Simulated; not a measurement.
# Geometry relaxation, with input and output: Al₂N₂H₈O (part 1 of 2)

The run: geometry relaxation of Al₂N₂H₈O. Method and program: RKS B3LYP-D4/def2-SVP.

The input holds or restrains some coordinates. It belongs to a series of runs on one base structure; here: pulled along the bonds that form and break, towards end A. Figures and captions count atoms from 1; the log counts them from 0 in places.

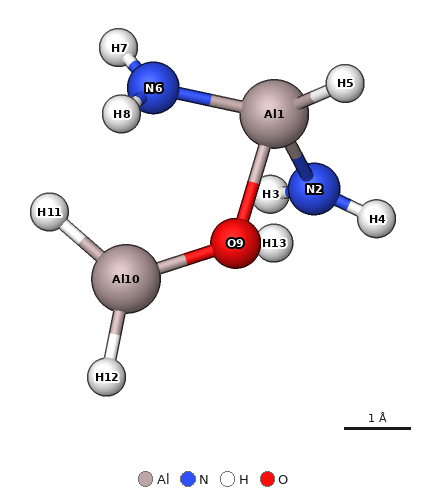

The input geometry (ball-and-stick view, seen at a tilt; atoms are numbered from 1 in the order of the input). Sticks mark near contacts. Bond lengths as drawn: Al–H 1.56 Å, Al–N 1.92 to 2.27 Å, Al–O 1.78 to 2.08 Å and H–N 1.06 Å.

Input
```yaml
crystal:
  periodic: [false, false, false]
  atoms:
    - { symbol: Al, position_ang: [0.0, 0.0, 0.0] }
    - { symbol: "N", position_ang: [0.0, 0.0, 2.27] }
    - { symbol: H, position_ang: [-0.877, -0.2713, 2.8] }
    - { symbol: H, position_ang: [0.877, 0.2713, 2.8] }
    - { symbol: H, position_ang: [1.351, 0.0, -0.78] }
    - { symbol: "N", position_ang: [-1.6627, 0.0, -0.96] }
    - { symbol: H, position_ang: [-2.3316, -0.8164, -0.8614] }
    - { symbol: H, position_ang: [-1.9118, 0.8164, -1.5886] }
    - { symbol: O, position_ang: [-0.6052, 1.8788, 0.6559] }
    - { symbol: Al, position_ang: [-2.1764, 2.6308, 0.2897] }
    - { symbol: H, position_ang: [-3.2705, 1.8203, -0.4716] }
    - { symbol: H, position_ang: [-2.4593, 4.1004, 0.7301] }
    - { symbol: H, position_ang: [-0.389, 1.2078, 1.8121] }
basis:
  gaussian: { orbitals: def2-SVP }
hamiltonian:
  xc: b3lyp
  dispersion: d4
relax:
  f_tol: 0.15
  max_steps: 25
  restrain:
    - { distance: [0, 8], at: 2.98, k: 30.0 }
    - { distance: [12, 1], at: 2.26, k: 30.0 }
    - { distance: [0, 1], at: 1.92, k: 30.0 }
    - { distance: [12, 8], at: 1.01, k: 30.0 }
output:
  orbitals: {}
```

Machine: 4 threads of AMD EPYC (Zen 3), 32 GiB of memory available, shared host.

Command:
```bash
dft run input.yaml --threads 4 --pin off --max-ram 5120MiB --backend cpu --events-out ev --progress --plain --runs-dir out
```

Output
```
The last accepted step is kept in [file] (removed where the run ends without a failure and the disk answers)
Engine: dft, x86_64-unknown-linux-gnu
Functional definition: B3LYP
  parameter a0 = 0.2
  parameter ax = 0.72
  parameter ac = 0.81
  exchange = (1 - a0 - ax)*slater_x + ax*b88_x + a0*exact_x
  correlation = (1 - ac)*vwn_rpa_c + ac*lyp_c
1237 factors; integrals over basis functions are off by at most 4.4e-4 eV
mean field evaluation 1: about -18329.5210 eV, gradient 9.0e1 eV
mean field evaluation 2: about -18243.1087 eV, gradient 1.9e2 eV
mean field evaluation 4: about -18344.5553 eV, gradient 2.3e1 eV
mean field evaluation 8: about -18345.6455 eV, gradient 4.8e-1 eV
mean field evaluation 16: about -18345.6641 eV, gradient 7.1e-5 eV
mean field -18345.66413449 eV, -674.1907218049 hartree, gradient 7.1e-5 eV, S^2 0.000000; 0 other end points of the search recorded, 0 dependent functions left out
the calculation of the forces begins
reference -18345.66445468 eV, -674.1907335716 hartree; 28, 28 occupied and 90, 90 virtual orbitals, 1237 factors
relax step   1: F+E_penalty+E_count = -18346.10005530 eV  Δ(F+E_penalty+E_count) = +0.000e0 eV  max|allowed force component| = 3.107e0 eV/Å  E_restraint = 28.21365298 eV  max|allowed force component, restraints' pulls added| = 2.828e1 eV/Å  Δτ_max = 0.0000 Å  (26 SCF iters, accepted)
  distance Al 0 - O 8 = 2.0800 Å
  distance H 12 - N 1 = 1.3490 Å
  distance Al 0 - N 1 = 2.2700 Å
  distance H 12 - O 8 = 1.3542 Å
these checks for a lower state are left out or cut short: starts, cluster_reference, orbital_swaps, neighbouring_geometries, increment
1237 factors; integrals over basis functions are off by at most 5.7e-4 eV
mean field -18345.36140465 eV, -674.1795966882 hartree, gradient 7.5e-6 eV, S^2 0.000000; 0 other end points of the search recorded, 0 dependent functions left out
[... from here on the field's lines of each further geometry are left out, up to the last ...]
relax step   2: F+E_penalty+E_count = -18345.79432317 eV  Δ(F+E_penalty+E_count) = +3.057e-1 eV  max|allowed force component| = 2.621e0 eV/Å  E_restraint = 12.58275239 eV  max|allowed force component, restraints' pulls added| = 2.019e1 eV/Å  Δτ_max = 0.1949 Å  (35 SCF iters, accepted)
relax step   3: F+E_penalty+E_count = -18345.90562203 eV  Δ(F+E_penalty+E_count) = -1.113e-1 eV  max|allowed force component| = 2.375e0 eV/Å  E_restraint = 3.77516399 eV  max|allowed force component, restraints' pulls added| = 9.028e0 eV/Å  Δτ_max = 0.1948 Å  (31 SCF iters, accepted)
relax step   4: F+E_penalty+E_count = -18346.36974607 eV  Δ(F+E_penalty+E_count) = -4.641e-1 eV  max|allowed force component| = 2.141e0 eV/Å  E_restraint = 0.27107053 eV  max|allowed force component, restraints' pulls added| = 3.994e0 eV/Å  Δτ_max = 0.1919 Å  (29 SCF iters, accepted)
relax step   5: F+E_penalty+E_count = -18347.18778521 eV  Δ(F+E_penalty+E_count) = -8.180e-1 eV  max|allowed force component| = 9.201e-1 eV/Å  E_restraint = 0.03323555 eV  max|allowed force component, restraints' pulls added| = 7.330e-1 eV/Å  Δτ_max = 0.1936 Å  (29 SCF iters, accepted)
relax step   6: F+E_penalty+E_count = -18347.44117522 eV  Δ(F+E_penalty+E_count) = -2.534e-1 eV  max|allowed force component| = 1.407e0 eV/Å  E_restraint = 0.03394184 eV  max|allowed force component, restraints' pulls added| = 1.013e0 eV/Å  Δτ_max = 0.1984 Å  (28 SCF iters, accepted)
relax step   7: F+E_penalty+E_count = -18347.59702068 eV  Δ(F+E_penalty+E_count) = -1.558e-1 eV  max|allowed force component| = 1.421e0 eV/Å  E_restraint = 0.03807270 eV  max|allowed force component, restraints' pulls added| = 6.666e-1 eV/Å  Δτ_max = 0.2000 Å  (28 SCF iters, accepted)
relax step   8: F+E_penalty+E_count = -18347.68488777 eV  Δ(F+E_penalty+E_count) = -8.787e-2 eV  max|allowed force component| = 1.453e0 eV/Å  E_restraint = 0.04053403 eV  max|allowed force component, restraints' pulls added| = 4.416e-1 eV/Å  Δτ_max = 0.2000 Å  (27 SCF iters, accepted)
relax step   9: F+E_penalty+E_count = -18347.76271688 eV  Δ(F+E_penalty+E_count) = -7.783e-2 eV  max|allowed force component| = 1.387e0 eV/Å  E_restraint = 0.04446228 eV  max|allowed force component, restraints' pulls added| = 4.292e-1 eV/Å  Δτ_max = 0.1950 Å  (28 SCF iters, accepted)
relax step  10: F+E_penalty+E_count = -18347.81959469 eV  Δ(F+E_penalty+E_count) = -5.688e-2 eV  max|allowed force component| = 1.433e0 eV/Å  E_restraint = 0.04442089 eV  max|allowed force component, restraints' pulls added| = 3.323e-1 eV/Å  Δτ_max = 0.1999 Å  (27 SCF iters, accepted)
relax step  11: F+E_penalty+E_count = -18347.88128832 eV  Δ(F+E_penalty+E_count) = -6.169e-2 eV  max|allowed force component| = 1.496e0 eV/Å  E_restraint = 0.04340297 eV  max|allowed force component, restraints' pulls added| = 4.530e-1 eV/Å  Δτ_max = 0.1968 Å  (27 SCF iters, accepted)
relax step  12: F+E_penalty+E_count = -18347.92974765 eV  Δ(F+E_penalty+E_count) = -4.846e-2 eV  max|allowed force component| = 1.626e0 eV/Å  E_restraint = 0.04270873 eV  max|allowed force component, restraints' pulls added| = 6.542e-1 eV/Å  Δτ_max = 0.1964 Å  (27 SCF iters, accepted)
relax step  13: F+E_penalty+E_count = -18347.97638333 eV  Δ(F+E_penalty+E_count) = -4.664e-2 eV  max|allowed force component| = 1.562e0 eV/Å  E_restraint = 0.04338163 eV  max|allowed force component, restraints' pulls added| = 4.416e-1 eV/Å  Δτ_max = 0.1953 Å  (28 SCF iters, accepted)
relax step  14: F+E_penalty+E_count = -18348.06684470 eV  Δ(F+E_penalty+E_count) = -9.046e-2 eV  max|allowed force component| = 1.680e0 eV/Å  E_restraint = 0.04343233 eV  max|allowed force component, restraints' pulls added| = 3.292e-1 eV/Å  Δτ_max = 0.1951 Å  (28 SCF iters, accepted)
relax step  15: F+E_penalty+E_count = -18348.19028156 eV  Δ(F+E_penalty+E_count) = -1.234e-1 eV  max|allowed force component| = 1.712e0 eV/Å  E_restraint = 0.04740415 eV  max|allowed force component, restraints' pulls added| = 3.963e-1 eV/Å  Δτ_max = 0.1954 Å  (28 SCF iters, accepted)
relax step  16: F+E_penalty+E_count = -18348.35152988 eV  Δ(F+E_penalty+E_count) = -1.612e-1 eV  max|allowed force component| = 1.846e0 eV/Å  E_restraint = 0.05039631 eV  max|allowed force component, restraints' pulls added| = 4.657e-1 eV/Å  Δτ_max = 0.1954 Å  (28 SCF iters, accepted)
relax step  17: F+E_penalty+E_count = -18348.53769957 eV  Δ(F+E_penalty+E_count) = -1.862e-1 eV  max|allowed force component| = 1.950e0 eV/Å  E_restraint = 0.05498353 eV  max|allowed force component, restraints' pulls added| = 4.280e-1 eV/Å  Δτ_max = 0.1951 Å  (29 SCF iters, accepted)
relax step  18: F+E_penalty+E_count = -18348.65448749 eV  Δ(F+E_penalty+E_count) = -1.168e-1 eV  max|allowed force component| = 1.907e0 eV/Å  E_restraint = 0.06872319 eV  max|allowed force component, restraints' pulls added| = 7.410e-1 eV/Å  Δτ_max = 0.1953 Å  (29 SCF iters, accepted)
relax step  19: F+E_penalty+E_count = -18348.69829475 eV  Δ(F+E_penalty+E_count) = -4.381e-2 eV  max|allowed force component| = 2.017e0 eV/Å  E_restraint = 0.06475758 eV  max|allowed force component, restraints' pulls added| = 4.430e-1 eV/Å  Δτ_max = 0.1748 Å  (28 SCF iters, accepted)
relax step  20: F+E_penalty+E_count = -18348.70619994 eV  Δ(F+E_penalty+E_count) = -7.905e-3 eV  max|allowed force component| = 1.870e0 eV/Å  E_restraint = 0.06205829 eV  max|allowed force component, restraints' pulls added| = 2.662e-1 eV/Å  Δτ_max = 0.1224 Å  (25 SCF iters, accepted)
relax step  21: F+E_penalty+E_count = -18348.71577596 eV  Δ(F+E_penalty+E_count) = -9.576e-3 eV  max|allowed force component| = 1.983e0 eV/Å  E_restraint = 0.06237994 eV  max|allowed force component, restraints' pulls added| = 4.680e-1 eV/Å  Δτ_max = 0.0653 Å  (25 SCF iters, accepted)
relax step  22: F+E_penalty+E_count = -18348.72192916 eV  Δ(F+E_penalty+E_count) = -6.153e-3 eV  max|allowed force component| = 1.972e0 eV/Å  E_restraint = 0.06345999 eV  max|allowed force component, restraints' pulls added| = 2.865e-1 eV/Å  Δτ_max = 0.0295 Å  (26 SCF iters, accepted)
the calculation of the forces begins
reference -18348.27372494 eV, -674.2866224848 hartree; 28, 28 occupied and 90, 90 virtual orbitals, 1238 factors
relax step  23: F+E_penalty+E_count = -18348.73147777 eV  Δ(F+E_penalty+E_count) = -9.549e-3 eV  max|allowed force component| = 2.022e0 eV/Å  E_restraint = 0.06726636 eV  max|allowed force component, restraints' pulls added| = 1.200e-1 eV/Å  Δτ_max = 0.1467 Å  (25 SCF iters, accepted)
```

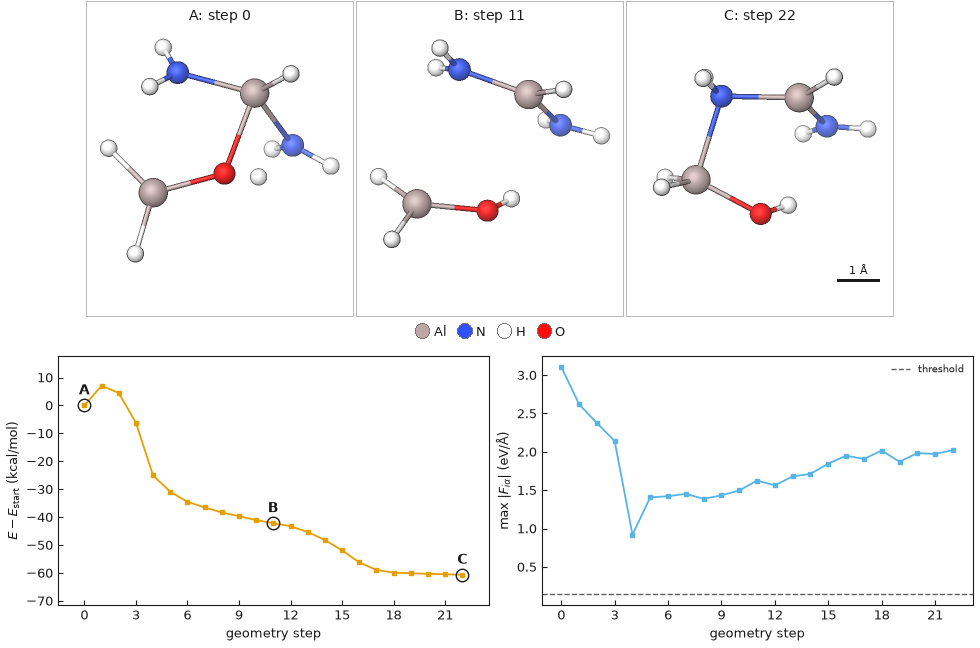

Frames of the restrained relaxation (ball-and-stick view, seen at a tilt) above the curves, on which the letters mark them (the first geometry is step 0 here and step 1 in the log).

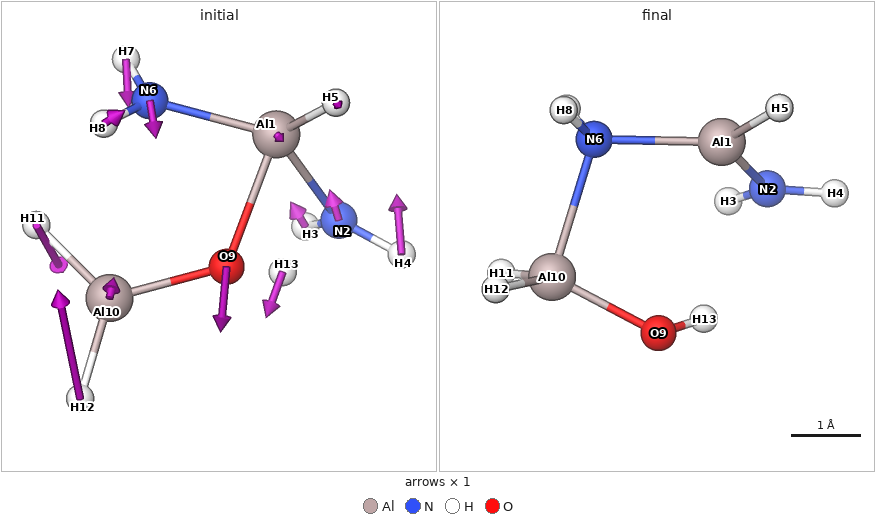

Before (left) and after (right) the restrained relaxation, at one scale (ball-and-stick view, seen at a tilt). The pink arrows give the displacements, at true length. After 22 geometry steps the energy has fallen by 60.7 kcal/mol. Largest force component: 3.1 eV/Å at the start, 2 eV/Å at the end. The atom that moves furthest after the best rigid fit is H12 (1.87 Å). By element the largest moves are H 1.87 Å, O 1.00 Å, N 0.59 Å, Al 0.36 Å. Distances before and after: Al1–O9 2.080 → 2.954 Å, N6–Al10 2.957 → 2.113 Å, Al1–N2 2.270 → 1.864 Å, O9–H13 1.354 → 0.985 Å. New bonds form: N6–Al10 (2.96 → 2.11 Å), O9–H13 (1.35 → 0.99 Å). Bonds break: Al1–O9 (2.08 → 2.95 Å). Among the angles that change: H7–N6–H8 120.0° → 106.6°, H3–N2–H4 120.0° → 109.9°, N2–Al1–N6 120.0° → 110.7°. (Atoms are counted from 1 in the order of the input.)

```
  distance Al 0 - O 8 = 2.9542 Å
  distance H 12 - N 1 = 2.2694 Å
  distance Al 0 - N 1 = 1.8642 Å
  distance H 12 - O 8 = 0.9853 Å
1238 factors; integrals over basis functions are off by at most 4.7e-4 eV
mean field -18348.27341394 eV, -674.2866110561 hartree, gradient 8.6e-5 eV, S^2 0.000000; 1 other end points of the search recorded, 0 dependent functions left out
the calculation of the forces begins
reference -18348.27372494 eV, -674.2866224848 hartree; 28, 28 occupied and 90, 90 virtual orbitals, 1238 factors
Total energy: -18348.73178876 eV, -674.3034560199 hartree
Atom 0 at     0.146699     0.126724     0.074242 Å, force    -0.443433     0.182072     2.022064 eV/Å
Atom 1 at    -0.084439    -0.328549     1.867143 Å, force     0.282196     0.210831    -1.553311 eV/Å
Atom 2 at    -0.994288    -0.476269     2.299315 Å, force     0.038415    -0.011152    -0.038207 eV/Å
Atom 3 at     0.652485    -0.646386     2.493244 Å, force    -0.056159    -0.008191    -0.093646 eV/Å
Atom 4 at     1.504712     0.162806    -0.702960 Å, force    -0.015810    -0.006309     0.002555 eV/Å
Atom 5 at    -1.495884     0.541648    -0.720949 Å, force     0.048016    -0.015580     0.063188 eV/Å
Atom 6 at    -2.225873    -0.162310    -0.580484 Å, force    -0.013968     0.009473    -0.016022 eV/Å
Atom 7 at    -1.465766     0.734970    -1.724502 Å, force    -0.015952     0.030865    -0.019035 eV/Å
Atom 8 at    -0.858376     2.579728     1.377933 Å, force     0.411212    -1.108181     0.020592 eV/Å
Atom 9 at    -2.205355     2.261062     0.281007 Å, force    -0.036424     0.073679    -0.049735 eV/Å
Atom 10 at    -3.544325     1.640912     0.919034 Å, force     0.061320    -0.002347    -0.004407 eV/Å
Atom 11 at    -2.276899     3.329357    -0.905587 Å, force    -0.016904    -0.050518     0.057205 eV/Å
Atom 12 at    -0.608191     1.874407     2.018763 Å, force    -0.242509     0.695357    -0.391242 eV/Å
Dipole moment:     0.354545    -1.202683    -0.205980 e Å
```

Trajectory as extended XYZ (Å, eV, eV/Å), 23 frames, from step=1 to step=23
```
13
Properties=species:S:1:pos:R:3:forces:R:3 step=1 energy=-18346.10005
Al    0.0000    0.0000    0.0000   -2.7469   3.1075   0.7961
N     0.0000    0.0000    2.2700   -0.8704   2.1050  -1.6784
H    -0.8770   -0.2713    2.8000    1.8600   0.0687  -0.1938
H     0.8770    0.2713    2.8000   -1.5354  -1.0177  -0.2479
H     1.3510    0.0000   -0.7800    0.3605  -0.3644   0.3142
N    -1.6627    0.0000   -0.9600    0.9174  -1.8279   0.6375
H    -2.3316   -0.8164   -0.8614    0.6390   1.7431  -0.8940
H    -1.9118    0.8164   -1.5886    0.0764  -1.9758   0.9722
O    -0.6052    1.8788    0.6559   -0.1494  -0.3968   0.3438
Al   -2.1764    2.6308    0.2897    1.3154  -0.8138   0.2641
H    -3.2705    1.8203   -0.4716   -0.4788   0.3345  -0.0622
H    -2.4593    4.1004    0.7301    0.0760   0.3439   0.2058
H    -0.3890    1.2078    1.8121    0.5362  -1.3063  -0.4574
13
Properties=species:S:1:pos:R:3:forces:R:3 step=2 energy=-18345.79432
Al    0.0184   -0.1363    0.0436   -2.2543   2.6206   1.2052
N     0.0388   -0.1280    2.2183   -0.7109   1.2459  -1.0903
H    -0.8511   -0.2746    2.7913    1.8569   0.0073  -0.7487
H     0.8576    0.2533    2.7901   -1.4801  -1.1043  -0.8506
H     1.3554   -0.0081   -0.7736    0.1837  -0.3293   0.3508
N    -1.6426   -0.0225   -0.9494    1.3424  -1.1576   0.8538
H    -2.3292   -0.8026   -0.8717    0.3045   1.2016  -0.6031
H    -1.9050    0.7911   -1.5732    0.2881  -1.8334   0.9262
O    -0.6327    2.0276    0.7546    0.7135  -1.9338   1.8464
Al   -2.1878    2.6382    0.2893    0.3504  -0.1104   0.3893
H    -3.2771    1.8242   -0.4727   -0.3818   0.2447  -0.1256
H    -2.4600    4.1061    0.7328   -0.0852   0.4130   0.0785
H    -0.4403    1.3699    1.7168   -0.1273   0.7357  -2.2318
13
Properties=species:S:1:pos:R:3:forces:R:3 step=3 energy=-18345.90562
Al    0.0365   -0.2650    0.0881   -1.8053   2.3754   1.1346
N     0.0728   -0.2565    2.1721   -0.5893   1.0578  -0.2392
H    -0.8257   -0.2753    2.7736    1.8551  -0.1760  -1.3122
H     0.8366    0.2365    2.7696   -1.4899  -1.3489  -1.5195
H     1.3555   -0.0122   -0.7675   -0.0003  -0.4082   0.4539
N    -1.6206   -0.0343   -0.9340    1.3872  -1.0727   1.0463
H    -2.3268   -0.7904   -0.8768    0.1874   0.9591  -0.3979
H    -1.8973    0.7675   -1.5607    0.4959  -1.6272   0.8348
O    -0.6563    2.1423    0.8365    0.7906  -1.2285   1.1281
Al   -2.1946    2.6434    0.2952   -0.3350   0.2372   0.2441
H    -3.2807    1.8269   -0.4748   -0.2845   0.2017  -0.1126
H    -2.4633    4.1125    0.7325   -0.1870   0.4596  -0.0278
H    -0.4915    1.5425    1.6425   -0.0249   0.5706  -1.2325
13
Properties=species:S:1:pos:R:3:forces:R:3 step=4 energy=-18346.36975
Al    0.0380   -0.3562    0.1481   -1.2481   2.1407   0.3662
N     0.0852   -0.3646    2.0966   -0.4511   1.0269  -0.2442
H    -0.7701   -0.2979    2.7025    0.7044  -0.4448  -0.9803
H     0.7923    0.1685    2.6783   -0.4890  -1.0329  -1.2363
H     1.3468   -0.0427   -0.7306   -0.0982  -0.4458   0.5319
N    -1.5726   -0.0800   -0.8877    1.2036  -0.9052   1.1258
H    -2.3216   -0.7756   -0.8708   -0.0495   0.3395  -0.0607
H    -1.8453    0.6938   -1.5230    0.6049  -0.9174   0.4730
O    -0.6785    2.3187    0.9089    0.2675  -0.0811  -0.3560
Al   -2.2312    2.6759    0.3065   -0.2641   0.3903   0.1475
H    -3.2947    1.8388   -0.4815   -0.1777   0.0981  -0.0631
H    -2.4884    4.1497    0.7227   -0.3787   0.5206  -0.1137
H    -0.5154    1.7097    1.6263    0.3762  -0.6890   0.4100
13
Properties=species:S:1:pos:R:3:forces:R:3 step=5 energy=-18347.18778
Al    0.0302   -0.2675    0.1254   -0.3239   0.6104   0.9201
N     0.0539   -0.3921    2.0082    0.0268   0.9009  -0.4899
H    -0.7720   -0.3807    2.6225    0.2121  -0.2236  -0.4785
H     0.8183    0.0154    2.5867   -0.3731  -0.6371  -0.7330
H     1.4001   -0.1253   -0.6528   -0.0154  -0.0439   0.2162
N    -1.5210   -0.1735   -0.8202    0.1237  -0.1731   0.1256
H    -2.3120   -0.8158   -0.7752    0.0768   0.1784   0.1188
H    -1.7357    0.5348   -1.5365    0.3576  -0.5564   0.3050
O    -0.6929    2.4784    0.9605   -0.4171  -0.8847   0.2237
Al   -2.2975    2.7947    0.3537    0.5272   0.3419   0.2939
H    -3.3294    1.9213   -0.4669    0.0591   0.0070   0.0832
H    -2.6116    4.2935    0.6958   -0.2420   0.2127  -0.1032
H    -0.4859    1.7548    1.5950   -0.0118   0.2676  -0.4819
13
Properties=species:S:1:pos:R:3:forces:R:3 step=6 energy=-18347.44117
Al    0.0494   -0.2132    0.1068   -0.0127  -0.0016   1.2970
N     0.0475   -0.3885    1.9739    0.4457   0.8347  -0.6170
H    -0.7670   -0.4310    2.5897    0.0870  -0.1345  -0.2429
H     0.8695   -0.1420    2.5655   -0.6703  -0.4102  -0.7027
H     1.4446   -0.0996   -0.6122    0.0083   0.0960   0.0567
N    -1.4874   -0.2368   -0.8007   -0.4432  -0.0392  -0.4397
H    -2.3206   -0.8161   -0.6466    0.3698   0.3723   0.0385
H    -1.6588    0.3714   -1.6186    0.1901  -0.5752   0.4979
O    -0.7629    2.5208    0.9584    0.6235  -1.4070   0.9158
Al   -2.3105    2.9185    0.3837   -0.5400   0.4231  -0.2035
H    -3.3213    1.9983   -0.4172    0.0449   0.0044   0.0839
H    -2.6745    4.4241    0.6780   -0.0746   0.1025  -0.0735
H    -0.5634    1.7323    1.5355   -0.0285   0.7345  -0.6104
```

Timing: the B3LYP-D4/def2-SVP relaxation behind this (13 atoms in its input) took 40 s of wall time on 4 threads of AMD EPYC 7R43 (Zen 3). The machine was shared with other jobs. The program was a development build.
